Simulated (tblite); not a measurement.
## C₆H₁₀O₂: frequency calculation

The run: frequency calculation of C₆H₁₀O₂ (2-butenoic acid, 2-ethyl-, (e)-). Method and program: GFN2-xTB harmonic vibrations, gas phase (tblite 0.8.0).

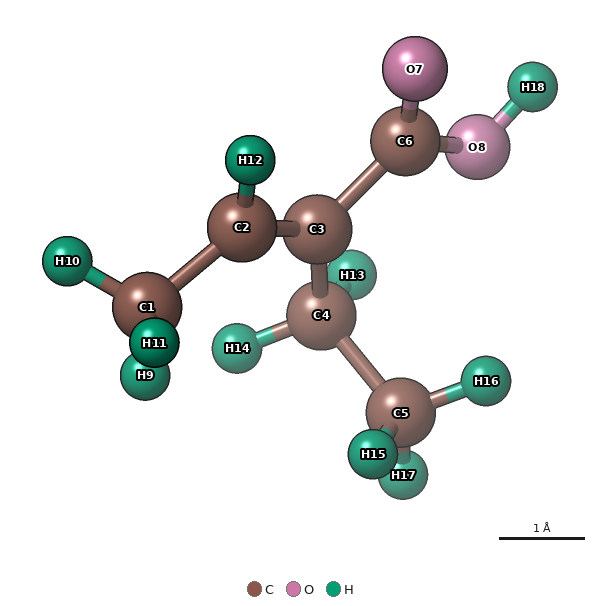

*The structure (ball-and-stick view, seen at a tilt; atoms are numbered from 1 in the order of the input).*

Input
```
{"job": {"kind": "ir", "xc": "GFN2-xTB", "basis": "xTB"}, "charge": 0, "multiplicity": 1}
C     -1.896626    -1.450899    -0.285486
C     -1.465746    -0.030524    -0.243159
C     -0.217557     0.446805    -0.298051
C      1.031299    -0.381474    -0.405404
C      1.610609    -0.677298     0.978770
C     -0.062349     1.914128    -0.205951
O     -0.969397     2.701387    -0.071752
O      1.214723     2.329576    -0.284214
H     -1.059497    -2.141213    -0.313289
H     -2.523916    -1.615918    -1.161728
H     -2.504342    -1.671406     0.591667
H     -2.266517     0.694430    -0.159999
H      1.771346     0.163850    -0.991312
H      0.813832    -1.318179    -0.919288
H      0.888030    -1.215686     1.587953
H      1.865670     0.249937     1.485091
H      2.510566    -1.281127     0.890310
H      1.242354     3.296247    -0.217469
```

The first line tells a small driver script what to run in tblite; the rest is the geometry in Å.

Hardware: 1 CPU thread, shared host.

Run as:
```bash
OMP_NUM_THREADS=1 python <driver script> task.json out
```

What the program printed
```
mode    cm-1     km/mol
  1      45.7      2.57
  2      53.5      1.22
  3      88.6      0.85
  4     161.9      0.50
  5     199.0      0.32
  6     205.5      1.04
  7     248.0      0.71
  8     334.4      0.04
  9     413.8      9.76
 10     461.5      4.31
 11     497.7      4.40
 12     600.1     27.62
 13     630.7    116.12
 14     726.3    104.46
 15     761.0     35.28
 16     824.5      3.98
 17     859.0      2.25
 18     982.8     35.73
 19     997.4     22.57
 20    1021.6      3.68
 21    1073.5      0.61
 22    1089.1      7.65
 23    1100.8    280.48
 24    1150.4     91.28
 25    1170.6      0.55
 26    1237.6     40.24
 27    1271.0     95.65
 28    1307.6     28.50
 29    1340.9     43.94
 30    1393.9     17.75
 31    1407.6      1.04
 32    1464.7      6.80
 33    1468.3     10.93
 34    1490.5      1.07
 35    1498.3      2.28
 36    1503.5      3.04
 37    1686.0    155.05
 38    1748.7    341.08
 39    2991.7     25.74
 40    2997.5     14.28
 41    3006.9     11.07
 42    3015.0     18.69
 43    3036.0     51.35
 44    3037.3     34.44
 45    3048.6     25.76
 46    3051.0      1.46
 47    3067.4     33.26
 48    3461.5     35.17
ZPE 390.153  H(298)-E 417.822  G(298)-E 300.769 kJ/mol  S 392.60 J/(mol K)
```

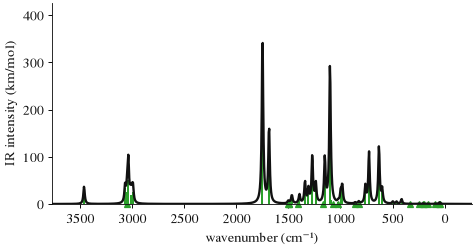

*Harmonic infrared spectrum, unscaled: sticks (degenerate modes added up, dark ones marked on the axis) with a Lorentzian envelope of 16 cm⁻¹ full width, scaled to the tallest stick.*

48 modes from 46 to 3462 cm⁻¹, none imaginary. The strongest line is at 1749 cm⁻¹ (341 km/mol).

Results in brief

| quantity | value |
| --- | --- |
| outcome | converged |
| total energy | −709.4035 eV |
| zero-point energy | 93.2490 kcal/mol |
| peak memory | 0.19 GiB |

Timing: the GFN2-xTB harmonic vibrations run behind this (18 atoms in its input) took 0.46 s (wall time) on one thread of Arm Neoverse V2. The machine was shared, so the time is rough.
